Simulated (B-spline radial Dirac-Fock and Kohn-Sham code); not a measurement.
Atomic Pa, O2 (5p1/2) edge at 232.0 eV. Level of theory: first Born approximation, a Dirac–Hartree–Slater potential with a Latter tail, continuum alone (no white lines); calculated with a B-spline radial atomic code.

Predict the main features of the following plot. The generalised oscillator strength of one subshell against momentum transfer, at the energies in the key.

At 300 eV above the edge the optical limit (small q) is 0.217 keV⁻¹; the strength rises to 2.52 keV⁻¹ at q ≈ 5.8 bohr⁻¹ (the Bethe ridge) and has dropped to half near q ≈ 7.5 bohr⁻¹. At 20 eV above the edge the optical limit is 1.09 keV⁻¹.

The computed plot:

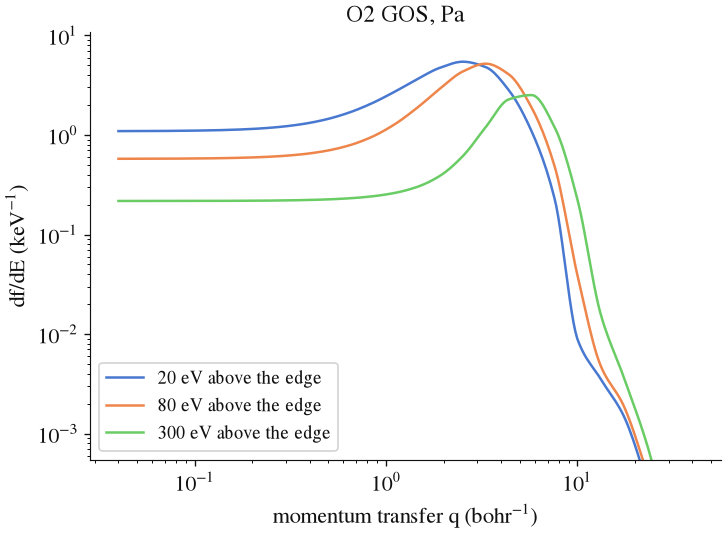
